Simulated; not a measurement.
Li$_{16}$H: several calculations on one system

### Relaxation

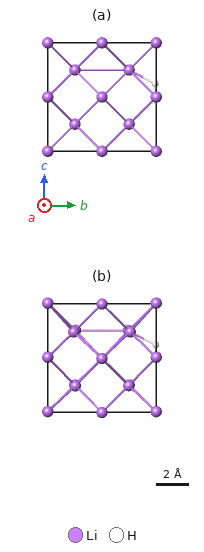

The structure of a defect cell of composition Li16H before (top) and after (bottom) a relaxation, at one scale.

A ball-and-stick model of the cell of the calculation, seen along the a axis.

It is an interstitial H in bcc Li. The run prepares the start of a later molecular dynamics calculation, from a guessed geometry.

Computed with an electronic-structure code, DFT PBE, scalar-relativistic, plane waves, PAW. Settings: plane-wave cutoff 420 eV; k-point mesh 3 × 3 × 3; occupations fermi dirac; smearing width 0.05 eV; no spin polarisation; atoms relaxed in a fixed cell; force threshold 0.08 eV/Å; at most 25 steps.

What changed between the two?

Over 2 geometry steps the energy falls by 55.2 meV per cell of the calculation. The largest force component goes from 0.21 to 0.026 eV/Å. A Li atom moves most: 0.10 Å roughly along [0 −1 −1]. Largest moves by element: Li 0.10 Å, H 0.05 Å. The cell doesn't change. Some distances before and after: Li–Li 3.022 → 2.872 Å, Li–Li 3.490 → 3.342 Å, H–Li 2.015 → 1.878 Å, Li–Li 3.490 → 3.370 Å. Bond angles that change, for instance: Li–H–Li 104.2° → 101.7°.

Limits of the set-up: the program's low-accuracy preset was used; the periodic images lie only 7.0 Å apart, so the values are limited by the cell's size.

### Dynamics

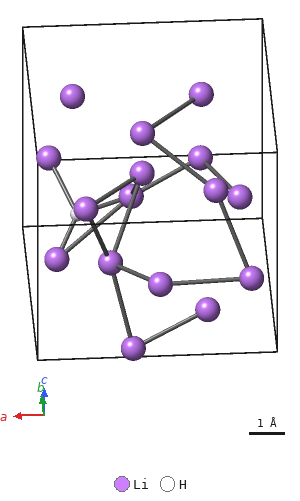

Starting frame of a dynamics run of Li with an interstitial H (17 atoms in the cell). It starts from the last geometry of an earlier run, with fresh velocities. A ball-and-stick model of the simulation cell, seen from a free direction. Bonds to atoms that aren't drawn are left out.

The calculation used an electronic-structure code, DFT PBE, scalar-relativistic, plane waves, PAW.

The input:
```yaml
accuracy: low
crystal:
  lattice:
    - [6.98, 0.0, 0.0]
    - [0.0, 6.98, 0.0]
    - [0.0, 0.0, 6.98]
  atoms:
    - { symbol: Li, position: [-0.05738207, 0.10819468, -0.06733144] }
    - { symbol: Li, position: [0.59487226, 0.02821094, 0.01747892] }
    - { symbol: Li, position: [0.07113756, 0.50800742, 0.02540099] }
    - { symbol: Li, position: [-0.08592591, 0.02649038, 0.47780781] }
    - { symbol: Li, position: [0.28048374, 0.09074449, 0.1562606] }
    - { symbol: Li, position: [0.45158155, 0.51473633, 0.00636209] }
    - { symbol: Li, position: [0.49826494, -0.0398078, 0.46683961] }
    - { symbol: Li, position: [0.67012813, 0.33862394, 0.24152021] }
    - { symbol: Li, position: [0.12654488, 0.40984078, 0.50061937] }
    - { symbol: Li, position: [0.20203393, 0.7928605, 0.28082396] }
    - { symbol: Li, position: [0.30098311, 0.25728323, 0.80683648] }
    - { symbol: Li, position: [0.5260451, 0.54143815, 0.54852663] }
    - { symbol: Li, position: [0.75239665, 0.66921524, 0.29310518] }
    - { symbol: Li, position: [0.59125818, 0.22424833, 0.64837357] }
    - { symbol: Li, position: [0.26211146, 0.81578818, 0.7495148] }
    - { symbol: Li, position: [0.80667499, 0.69836493, 0.84038508] }
    - { symbol: H, position: [0.82637648, 0.06351432, 0.6760756] }
basis:
  ecutwfc: 420.0
kpoints:
  mp_grid: { grid: [3, 3, 3] }
hamiltonian:
  xc: pbe
scf:
  occupations: { method: fermi_dirac, width: 0.05 }
  lower_state_search: "off"
md:
  timestep: 0.5
  n_steps: 120
  ensemble: nvt_langevin
  temperature: 2100.0
  initial_velocities: maxwell_boltzmann
  seed: 325009
  friction: 0.05
```

Launched with:
```bash
dft run input.yaml --threads 1 --pin off --max-ram 3072MiB --backend cpu --events-out ev --progress --plain --runs-dir out
```

What does the trajectory do?

Answer. The mean temperature in the second half is 2031 K (standard deviation 219 K). The potential energy still changes at the end, so equilibrium isn't shown. The potential energy in the second half lies on average 0.7 meV per atom above the first frame. In the second half of the run the atoms are, in the root-mean-square, this far from where they began (common drift taken out): H 1.75 Å, Li 0.68 Å. That is already a fair part of the typical shortest distance between atoms in the first frame, about 2.4 Å and still growing, as in a liquid, though 60 fs is too short to measure diffusion.

Along the run (each row but the first and the last is the mean over the interval that it begins):

```json
{"time (fs)": "0.0", "potential energy (meV/atom)": "0.0", "T (K)": "1976"}
{"time (fs)": "10.0", "potential energy (meV/atom)": "12.8", "T (K)": "1773"}
{"time (fs)": "20.0", "potential energy (meV/atom)": "-5.5", "T (K)": "1612"}
{"time (fs)": "30.0", "potential energy (meV/atom)": "-21.5", "T (K)": "2158"}
{"time (fs)": "40.0", "potential energy (meV/atom)": "3.9", "T (K)": "1906"}
{"time (fs)": "50.0", "potential energy (meV/atom)": "19.1", "T (K)": "2017"}
{"time (fs)": "60.0", "potential energy (meV/atom)": "14.8", "T (K)": "2279"}
```

The paths of the atoms:

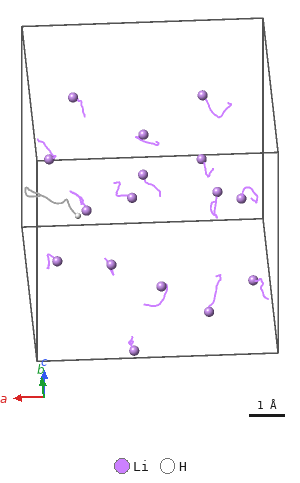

Limits of the set-up: the program's low-accuracy preset was used; the periodic images lie only 7.0 Å apart, so the values are limited by the cell's size.

### Energy conservation

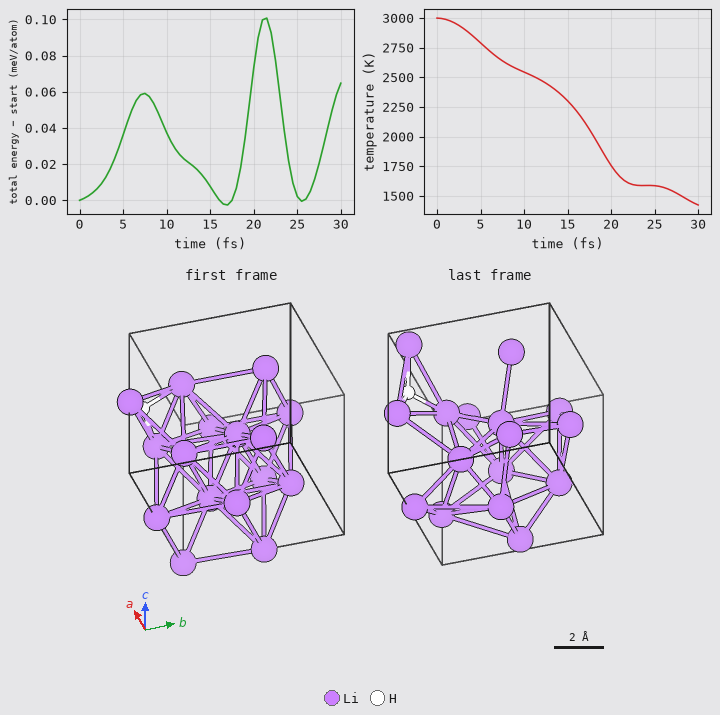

First-principles dynamics of Li with an interstitial H (17 atoms in the cell), 30 fs long. Style: ball-and-stick. Shown: the simulation cell, from a free direction. Bonds to atoms that aren't drawn are left out.

These are results of DFT PBE, scalar-relativistic, plane waves, PAW, not measurements. Settings: plane-wave cutoff 420 eV; k-point mesh 3 × 3 × 3; Fermi-Dirac smearing 0.05 eV; low-accuracy preset; constant energy (NVE); velocities drawn for 3000 K; time step 0.5 fs.

Input file:
```yaml
accuracy: low
crystal:
  lattice:
    - [6.98, 0.0, 0.0]
    - [0.0, 6.98, 0.0]
    - [0.0, 0.0, 6.98]
  atoms:
    - { symbol: Li, position: [0.00462353, -0.00029093, 0.00585711] }
    - { symbol: Li, position: [0.49520569, -0.00028002, 0.00643504] }
    - { symbol: Li, position: [-0.00168235, 0.4997794, -0.00193871] }
    - { symbol: Li, position: [-0.00831715, -5.684e-05, 0.50785502] }
    - { symbol: Li, position: [0.25008295, 0.2483228, 0.25178359] }
    - { symbol: Li, position: [0.50218894, 0.49979204, -0.00201718] }
    - { symbol: Li, position: [0.50892342, -6.794e-05, 0.50805395] }
    - { symbol: Li, position: [0.75010284, 0.25430622, 0.2436801] }
    - { symbol: Li, position: [0.00587665, 0.49901336, 0.49573189] }
    - { symbol: Li, position: [0.25009454, 0.75017295, 0.25152186] }
    - { symbol: Li, position: [0.25032514, 0.25550692, 0.75526806] }
    - { symbol: Li, position: [0.4943092, 0.49900901, 0.49548338] }
    - { symbol: Li, position: [0.75011468, 0.74646273, 0.24566059] }
    - { symbol: Li, position: [0.75002264, 0.23847962, 0.74096286] }
    - { symbol: Li, position: [0.2503203, 0.74396479, 0.75452067] }
    - { symbol: Li, position: [0.75001406, 0.75971795, 0.74162332] }
    - { symbol: H, position: [0.7506659, -0.00252816, 0.62128754] }
basis:
  ecutwfc: 420.0
kpoints:
  mp_grid: { grid: [3, 3, 3] }
hamiltonian:
  xc: pbe
scf:
  occupations: { method: fermi_dirac, width: 0.05 }
  lower_state_search: "off"
md:
  timestep: 0.5
  n_steps: 60
  ensemble: nve
  temperature: 3000.0
  initial_velocities: maxwell_boltzmann
  seed: 497130
```

Run as
```bash
dft run input.yaml --threads 1 --pin off --max-ram 3072MiB --backend cpu --events-out ev --progress --plain --runs-dir out
```

> How well is the energy conserved, and can the run be trusted?

The total energy stays between −0.0026 and 0.1 meV per atom of its start. A straight-line fit has a slope that amounts to +0.019 meV per atom over 30 fs (under 0.1 % of the mean kinetic energy), and the ripple about it is under 0.1 % of the kinetic energy's fluctuation. With a drift under 2 % and a ripple under 7 %, the integration is accurate. Over the second half the temperature averages 1735 K (spread ±261 K). The first frame carries almost no forces, so kinetic energy first flows into potential energy: the temperature drops from 3000 to 1588 K within 24 fs, and without a thermostat its mean stays below the start. The potential energy still changes at the end, so equilibrium isn't shown. The potential energy in the second half lies on average 154 meV per atom above the first frame.

Limits of the set-up: the program's low-accuracy preset was used; the periodic images lie only 7.0 Å apart, so the values are limited by the cell's size.

Cost: 9.8 min on 1 thread of Intel(R) Xeon(R) Processor @ 2.70GHz (shared host), peak memory 0.6 GiB.
